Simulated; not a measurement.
**8 CH4 in a periodic box: molecular dynamics**

The plan is to see how the packed molecules move, order and perhaps react. The start is relaxed first. Runs: 260 steps of 0.5 fs under a Langevin thermostat at 400 K; 350 steps of 0.5 fs under a Nosé-Hoover thermostat at 400 K. The molecules were packed at random to 0.384 g/cm³.

Method: DFT PBE+D3(BJ), plane waves, PAW, scalar-relativistic, no spin polarisation.

### Step 1. Starting point

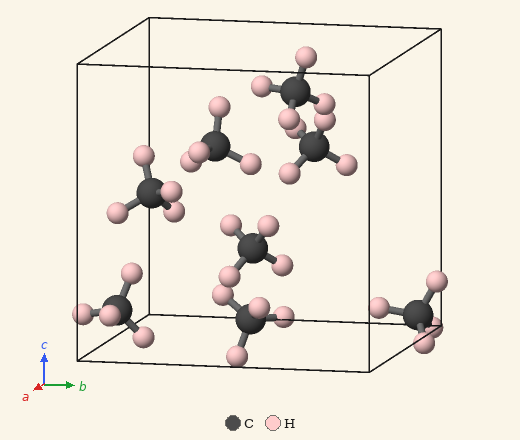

Start, viewed slightly off an axis; carbon dark grey, hydrogen pink. Each atom of the cell is drawn once.

The coordinates stand in the first input below.

### Step 2. Relaxing the start

input.yaml

```yaml
crystal:
  lattice:
    - [8.215003, 0.0, 0.0]
    - [0.0, 8.215003, 0.0]
    - [0.0, 0.0, 8.215003]
  atoms:
    - { symbol: C, position: [0.02936, 0.9133117, 0.0217914] }
    - { symbol: H, position: [-0.0874597, 0.9333115, -0.0377687] }
    - { symbol: H, position: [0.0317694, 0.9783471, 0.1373717] }
    - { symbol: H, position: [0.1269474, 0.9580119, -0.0561368] }
    - { symbol: H, position: [0.0461827, 0.7835764, 0.0436992] }
    - { symbol: C, position: [0.5586863, 0.0127772, 0.0862473] }
    - { symbol: H, position: [0.691063, 0.0208172, 0.0886976] }
    - { symbol: H, position: [0.5113592, 0.09168, -0.009297] }
    - { symbol: H, position: [0.5098839, 0.0511262, 0.2034732] }
    - { symbol: H, position: [0.5224393, -0.1125145, 0.0621155] }
    - { symbol: C, position: [0.4159339, 0.6525984, 0.639181] }
    - { symbol: H, position: [0.481864, 0.7052829, 0.7415128] }
    - { symbol: H, position: [0.3256892, 0.5665097, 0.6843346] }
    - { symbol: H, position: [0.5011408, 0.5895694, 0.559423] }
    - { symbol: H, position: [0.3550417, 0.7490317, 0.5714538] }
    - { symbol: C, position: [0.0441573, 0.3439101, 0.9887047] }
    - { symbol: H, position: [-0.0544041, 0.4325341, 0.9836395] }
    - { symbol: H, position: [0.1505472, 0.3992911, 1.0453471] }
    - { symbol: H, position: [0.0748493, 0.3048389, 0.8657182] }
    - { symbol: H, position: [0.0056369, 0.2389762, 1.0601139] }
    - { symbol: C, position: [0.3915453, 0.43639, 0.2846801] }
    - { symbol: H, position: [0.4608895, 0.5064544, 0.3734301] }
    - { symbol: H, position: [0.3198363, 0.3441356, 0.3474588] }
    - { symbol: H, position: [0.4749024, 0.3775104, 0.199951] }
    - { symbol: H, position: [0.310553, 0.5174595, 0.2178803] }
    - { symbol: C, position: [0.7639896, 0.6738416, 0.8795565] }
    - { symbol: H, position: [0.7209863, 0.5485421, 0.886262] }
    - { symbol: H, position: [0.6696681, 0.7501496, 0.8259399] }
    - { symbol: H, position: [0.873174, 0.6791541, 0.8044248] }
    - { symbol: H, position: [0.7921302, 0.7175206, 1.0015994] }
    - { symbol: C, position: [0.2709035, 0.2777229, 0.6033887] }
    - { symbol: H, position: [0.227868, 0.2821803, 0.7287773] }
    - { symbol: H, position: [0.4015915, 0.2550593, 0.6022762] }
    - { symbol: H, position: [0.2455987, 0.3935024, 0.5438153] }
    - { symbol: H, position: [0.2085559, 0.1801495, 0.538686] }
    - { symbol: C, position: [0.659346, 0.1563591, 0.5018838] }
    - { symbol: H, position: [0.7533644, 0.2470955, 0.5247238] }
    - { symbol: H, position: [0.6076614, 0.1162346, 0.6172655] }
    - { symbol: H, position: [0.7125166, 0.0525193, 0.4387616] }
    - { symbol: H, position: [0.5638416, 0.2095868, 0.4267842] }
basis:
  ecutwfc: 420.0
kpoints:
  mp_grid: { grid: [1, 1, 1] }
hamiltonian:
  xc: pbe
  dispersion: d3bj
scf:
  occupations: { method: fermi_dirac, width: 0.05 }
  lower_state_search: "off"
relax:
  f_tol: 0.3
  max_steps: 15
  adjacent_minimum: "off"
```

On the command line:

```bash
dft run input.yaml --threads 1 --pin off --max-ram 3072MiB --backend cpu --events-out ev --progress --plain --runs-dir out
```

What it wrote (excerpt; [...] marks lines left out):

```text
Warning: RAYON_NUM_THREADS=1 ignored (pool sized by the plan → 1); use --threads N
[...]
Pseudopotentials: kind: paw
Pseudopotential: C, paw, valence charge 4, recommended cutoff 420 eV (normal), C.paw
Pseudopotential: H, paw, valence charge 1, recommended cutoff 420 eV (normal), H.paw
Functional definition: PBE
[...]
Crystal: 40 atoms, lattice volume = 554.400 Å³
Basis set: ecut = 420 eV, 10827 PW (Γ), exchange–correlation on 120×120×120 points (8 copies of the dense FFT grid, shifted against one another)
Bands: 72, of which v1, the nominal top of the filled ones, is band 32 counted from 1 (31 counted from 0)
Symmetry: 1 space group operations
Space group: P1 (ITA 1), of the structure as read, at distance tolerance 8.2e-5 Å
k-points: 1
[...]
SCF iter   1: F=—  HF=-2525.602887 eV  |F-HF|=—  |Δ(HF+E_count)|=         —  Δρ=2.26e-3  dr2=5.93e-2  ethr=1.77e-3  ⟨swp⟩=6.0  Hψ=353  notcnv=0  defer=23
[...]
relax step   1: F+E_penalty+E_count = -2525.60777089 eV  Δ(F+E_penalty+E_count) = +0.000e0 eV  max|allowed force component| = 3.927e-1 eV/Å  Δτ_max = 0.0000 Å  (6 SCF iters, dr2 threshold 1.00e-4 eV, accepted)
[...]
relax step   2: F+E_penalty+E_count = -2526.00255624 eV  Δ(F+E_penalty+E_count) = -3.948e-1 eV  max|allowed force component| = 1.696e-1 eV/Å  Δτ_max = 0.1949 Å  (7 SCF iters, accepted)
[...]
relax step   3: F+E_penalty+E_count = -2526.22542034 eV  Δ(F+E_penalty+E_count) = -2.229e-1 eV  max|allowed force component| = 4.352e-1 eV/Å  Δτ_max = 0.1961 Å  (7 SCF iters, accepted)
[...]
SCF iter   3: F=—  HF=-2526.402714 eV  |F-HF|=—  |Δ(HF+E_count)|=   1.24e-2  Δρ=1.38e-3  dr2=4.47e-3  ethr=3.49e-4  ⟨swp⟩=3.0  Hψ=82  notcnv=0  defer=31
```

### Step 3. More of the same log: start relaxed

Output, continued:

```text
SCF iter   4: F=—  HF=-2526.403586 eV  |F-HF|=—  |Δ(HF+E_count)|=   8.73e-4  Δρ=2.99e-4  dr2=4.89e-4  ethr=6.98e-6  ⟨swp⟩=2.0  Hψ=65  notcnv=0  defer=31
SCF iter   5: F=—  HF=-2526.403492 eV  |F-HF|=—  |Δ(HF+E_count)|=   9.45e-5  Δρ=6.08e-5  dr2=1.40e-5  ethr=7.64e-7  ⟨swp⟩=2.0  Hψ=73  notcnv=0  defer=31
SCF iter   6: F=—  HF=-2526.403761 eV  |F-HF|=—  |Δ(HF+E_count)|=   2.69e-4  Δρ=1.02e-5  dr2=5.03e-7  ethr=2.18e-8  ⟨swp⟩=2.0  Hψ=96  notcnv=0  defer=31
SCF iter   7: F=-2526.403761 eV  HF=-2526.403761 eV  |F-HF|=1.22e-8  |Δ(HF+E_count)|=   3.09e-7  Δρ=2.58e-6  dr2=2.36e-8  ethr=1.56e-10  ⟨swp⟩=5.0  Hψ=196  notcnv=0
SCF 4 converged in 7 iterations: F = -2526.403761 eV  dr2 = 2.36e-8
relax step   4: F+E_penalty+E_count = -2526.40376128 eV  Δ(F+E_penalty+E_count) = -1.783e-1 eV  max|allowed force component| = 1.745e-1 eV/Å  Δτ_max = 0.2000 Å  (7 SCF iters, accepted)
iter 1 solved again at ethr=1.99e-3 eV; its pass at ethr=3.10e-3 eV (dr2=1.27e0 eV) is discarded
SCF iter   1: F=—  HF=-2526.781409 eV  |F-HF|=—  |Δ(HF+E_count)|=         —  Δρ=2.15e-2  dr2=1.29e0  ethr=1.99e-3  ⟨swp⟩=1.0  Hψ=332  notcnv=0  defer=27
preconditioner: auto → Resta (q_TF=auto, 1.904 Å⁻¹)  ε∞=1.8  [insulator: Δε(μ)=7.229 eV  Ē_g=14.249 eV  σ=0.050 eV  W_gap=1.00  n_scr=80 (ndim 8)  ℏωp=12.6 eV  f_vac=0.334  D(μ)=0.00/eV (n_scr^D=0)  ε∞_Penn≈1.8  vacuum switching on, ρ_ref=1.5e-2 e/Å³]
SCF iter   2: F=—  HF=-2526.515336 eV  |F-HF|=—  |Δ(HF+E_count)|=   2.66e-1  Δρ=9.74e-3  dr2=2.06e-1  ethr=1.99e-3  ⟨swp⟩=3.0  Hψ=74  notcnv=0  defer=27
SCF iter   3: F=—  HF=-2526.503816 eV  |F-HF|=—  |Δ(HF+E_count)|=   1.15e-2  Δρ=1.30e-3  dr2=3.77e-3  ethr=3.21e-4  ⟨swp⟩=3.0  Hψ=82  notcnv=0  defer=31
SCF iter   4: F=—  HF=-2526.504641 eV  |F-HF|=—  |Δ(HF+E_count)|=   8.25e-4  Δρ=2.09e-4  dr2=2.41e-4  ethr=5.90e-6  ⟨swp⟩=3.0  Hψ=73  notcnv=0  defer=31
SCF iter   5: F=—  HF=-2526.504594 eV  |F-HF|=—  |Δ(HF+E_count)|=   4.70e-5  Δρ=5.63e-5  dr2=1.54e-5  ethr=3.76e-7  ⟨swp⟩=2.0  Hψ=73  notcnv=0  defer=31
SCF iter   6: F=—  HF=-2526.504886 eV  |F-HF|=—  |Δ(HF+E_count)|=   2.92e-4  Δρ=1.04e-5  dr2=5.26e-7  ethr=2.40e-8  ⟨swp⟩=2.0  Hψ=97  notcnv=0  defer=31
SCF iter   7: F=-2526.504887 eV  HF=-2526.504887 eV  |F-HF|=1.49e-8  |Δ(HF+E_count)|=   3.56e-7  Δρ=2.20e-6  dr2=1.78e-8  ethr=1.56e-10  ⟨swp⟩=5.0  Hψ=196  notcnv=0
SCF 5 converged in 7 iterations: F = -2526.504887 eV  dr2 = 1.78e-8
relax step   5: F+E_penalty+E_count = -2526.50488656 eV  Δ(F+E_penalty+E_count) = -1.011e-1 eV  max|allowed force component| = 2.868e-1 eV/Å  Δτ_max = 0.1947 Å  (7 SCF iters, accepted)
SCF converged after 7 iterations
Free energy (F): -2526.504887 eV
Harris-Foulkes:  -2526.504887 eV  (|F-HF|=1.49e-8)
Internal energy: -2526.504887 eV  (E = F + TS)
E sigma→0 (E₀):  -2526.504887 eV
Fermi energy:    -2.914746 eV
--- Per-component energies (eV) ---
  E_band       = -576.172839
  E_kinetic    = 1172.605934
  E_local      = -3368.174557  (includes V_loc(G=0)·N_el)
  E_nonlocal   = 271.917503
  E_hartree    = 1136.975284
  E_xc         = -673.569388
  E_vxc        = -847.688924  (∫ρ·V_xc dr)
  E_paw        = -814.358055  (= ΣΔE_a)
  E_vpaw       = -78.739702  (= ΣTr[D̂ρ^β])
  E_aug_tail   = -0.044683  (compensation charges beyond the density's cutoff)
  E_ewald      = -250.908841
  E_disp       = -0.948084  (pairwise vdW)
  E_smearing   = -0.000000  (= −TS)
  E_closure    = -0.000000  (closes the sum)
  Σ components = -2526.504887   (vs F -2526.504887, Δ=0.00e0)
--- Forces (eV/Å), atoms counted from 1 ---
  atom   1  C      0.08241417    -0.01077842     0.02508053
  atom   2  H     -0.00554002     0.00707394    -0.01426913
  atom   3  H      0.00921633    -0.01667552     0.00176720
  atom   4  H     -0.00027557    -0.01440312     0.00617554
  atom   5  H      0.02618180     0.00542097    -0.00705837
  atom   6  C      0.00944556    -0.01439191     0.01403352
  atom   7  H     -0.00653796     0.01575311     0.00544936
  atom   8  H     -0.01333038     0.02602479    -0.03654310
  atom   9  H     -0.01712762     0.00155791     0.00897632
  atom  10  H     -0.00415560    -0.01872571    -0.00027572
  atom  11  C      0.02917952     0.16276327     0.08344799
  atom  12  H     -0.07976044    -0.12416082    -0.14906480
  atom  13  H     -0.00765040     0.01844855     0.03098103
  atom  14  H     -0.04146944     0.05516114     0.03195428
  atom  15  H      0.01756934    -0.03458293     0.01001997
  atom  16  C     -0.02906417     0.12288515    -0.10153959
  atom  17  H      0.17796738    -0.15515605    -0.04066377
  atom  18  H     -0.17419598    -0.04396910    -0.05703389
  atom  19  H     -0.02541810     0.06971751     0.28680656
  atom  20  H     -0.00089388    -0.00958321    -0.03483669
  atom  21  C      0.03297358    -0.01315920    -0.07907198
  atom  22  H      0.01978646     0.00582510     0.01989170
  atom  23  H      0.00523760     0.00299933    -0.00379435
  atom  24  H      0.02626095    -0.01770334    -0.01424442
  atom  25  H     -0.03560847     0.07024743     0.00419267
  atom  26  C      0.10018104    -0.02497769    -0.09946160
  atom  27  H     -0.02140383    -0.00232084    -0.01847054
  atom  28  H      0.04788418    -0.00918521     0.00331401
  atom  29  H     -0.12966875     0.01853405     0.05586604
  atom  30  H     -0.01184289     0.01020172     0.02482596
  atom  31  C     -0.07656270    -0.00995773     0.03882088
  atom  32  H      0.03219456     0.01456228    -0.04516528
  atom  33  H     -0.04984939     0.01816490     0.01907577
  atom  34  H      0.03372770    -0.09453456     0.03376284
  atom  35  H      0.00500640     0.01085234    -0.01514726
  atom  36  C     -0.02912374     0.07856778     0.02885806
  atom  37  H     -0.06049739    -0.04171524    -0.00133838
  atom  38  H      0.05886190     0.02532159    -0.07312755
  atom  39  H      0.02281414    -0.04665407    -0.01500412
  atom  40  H      0.08306079    -0.03744293     0.07279658
  max |Σ_I F_I| component: 1.37e-5 eV/Å
--- Relaxed structure (5 steps of the walk, 5 accepted, 0 SCFs on fresh bases) ---
  F+E_penalty+E_count = -2526.50488656 eV   max|allowed force component| = 2.868e-1 eV/Å
  atoms:
    - { symbol: C, position: [0.07111095548292774, 0.9117262561418664, 0.03269387178112719] }
    - { symbol: H, position: [-0.04364613935079219, 0.9385206347955958, -0.028995888401432905] }
    - { symbol: H, position: [0.06952536573566861, 0.9650251638364966, 0.15495993119955404] }
    - { symbol: H, position: [0.1720993229401447, 0.9642859594572232, -0.0365769313395297] }
    - { symbol: H, position: [0.0867179028121504, 0.7797915726173489, 0.04174726636055682] }
    - { symbol: C, position: [0.541679689032161, 0.01597435664163659, 0.0804861230825473] }
    - { symbol: H, position: [0.6732679396616518, 0.03252219577702121, 0.09314156112415131] }
    - { symbol: H, position: [0.4967789813823859, 0.09016937061382323, -0.020624557855917675] }
    - { symbol: H, position: [0.481247073345847, 0.05363822994990565, 0.19300523602759295] }
    - { symbol: H, position: [0.5151601082034505, -0.11235180995333369, 0.05655562282666902] }
    - { symbol: C, position: [0.3852841423698347, 0.686848304430503, 0.6497486037255857] }
    - { symbol: H, position: [0.4214411971756729, 0.7672091349972537, 0.7506935504997786] }
    - { symbol: H, position: [0.30140836423020123, 0.5935187103503837, 0.6944265523277509] }
    - { symbol: H, position: [0.49360581987972996, 0.6276383435009503, 0.5991008705854066] }
    - { symbol: H, position: [0.32536578422663304, 0.7592679127559191, 0.5549692785133956] }
    - { symbol: C, position: [0.010431773404119164, 0.3439320306000742, 1.0190694488719374] }
    - { symbol: H, position: [-0.07854765267428207, 0.4414785021001609, 1.041285645515585] }
    - { symbol: H, position: [0.13426101845476646, 0.38919332760583464, 1.0426622320674586] }
    - { symbol: H, position: [0.0011945126207700857, 0.3033781021705987, 0.8913523158630321] }
    - { symbol: H, position: [-0.015066371733627428, 0.24196508739162054, 1.1008205753514764] }
    - { symbol: C, position: [0.413256681451626, 0.45225331566716986, 0.24189106227424553] }
    - { symbol: H, position: [0.48728925729205064, 0.5020215798809282, 0.34063736391004734] }
    - { symbol: H, position: [0.3346150809631396, 0.35577371361517934, 0.28920432785875805] }
    - { symbol: H, position: [0.49261449089290854, 0.40267476152187864, 0.14699864569975132] }
    - { symbol: H, position: [0.3381472856471236, 0.5490632368606361, 0.18985452285813006] }
    - { symbol: C, position: [0.7628882923510216, 0.6629590161969433, 0.8666505484268148] }
    - { symbol: H, position: [0.6920991829796952, 0.5512171061022826, 0.8505220238919871] }
    - { symbol: H, position: [0.6969782883988461, 0.7655037995880233, 0.8128695642341043] }
    - { symbol: H, position: [0.8820245822772728, 0.6492977428617485, 0.8072803566203572] }
    - { symbol: H, position: [0.7812915513401806, 0.6855179761327959, 0.9965405434796485] }
    - { symbol: C, position: [0.24455698280751956, 0.24662681809912676, 0.6063361541059807] }
    - { symbol: H, position: [0.217906306056183, 0.2307557397312581, 0.736123387510616] }
    - { symbol: H, position: [0.3761385301482518, 0.25716794249998237, 0.5884688477336378] }
    - { symbol: H, position: [0.18449352285960413, 0.35728791463575904, 0.5616147143893043] }
    - { symbol: H, position: [0.19864664326113698, 0.14075570720052058, 0.539375965277299] }
    - { symbol: C, position: [0.7046279682087713, 0.14644799035348313, 0.508623139079511] }
    - { symbol: H, position: [0.7990369714678016, 0.23340943633106848, 0.5457620423687368] }
    - { symbol: H, position: [0.6389561781771239, 0.10245233738553901, 0.6164364773212183] }
    - { symbol: H, position: [0.7616418549697244, 0.043517066065958655, 0.44634050309167644] }
    - { symbol: H, position: [0.6190805612506055, 0.20612021348883575, 0.42511580174145014] }
```

Run time: 16 s. Hardware: 1 thread of an Arm CPU, shared host; peak memory 0.47 GiB.

Step by step:

```tsv
step	energy from step 1 (eV/cell)	largest force component (eV/Å)
1	0.0000	0.3927
2	-0.3948	0.1696
3	-0.6176	0.4352
4	-0.7960	0.1745
5	-0.8971	0.2868
```

Step 1 is the start.

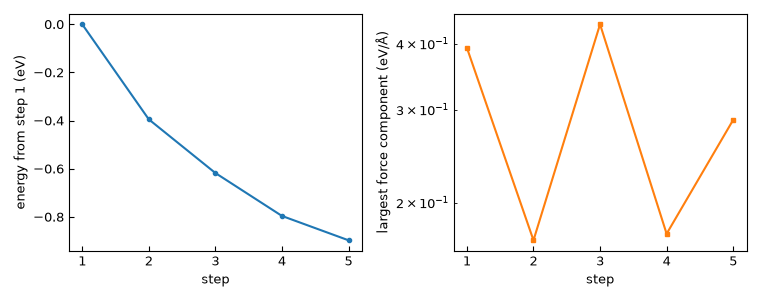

Energy and largest force along the relaxation.

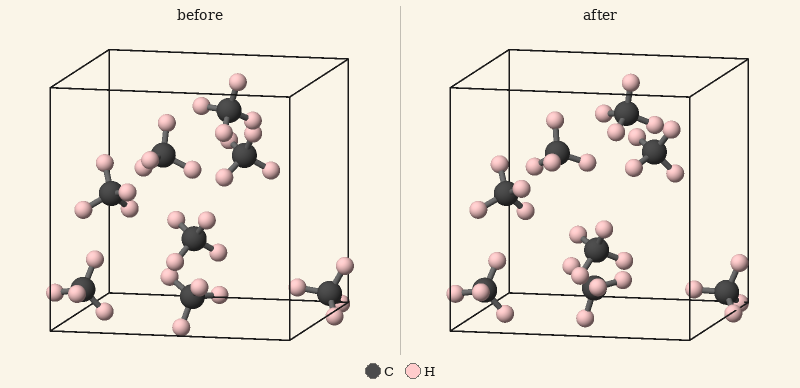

The structure before (left) and after (right), drawn at the same scale. Each atom of the cell is drawn once.

The atom that moved most is H12, by 0.71 Å.

[end of part 1 of 3]
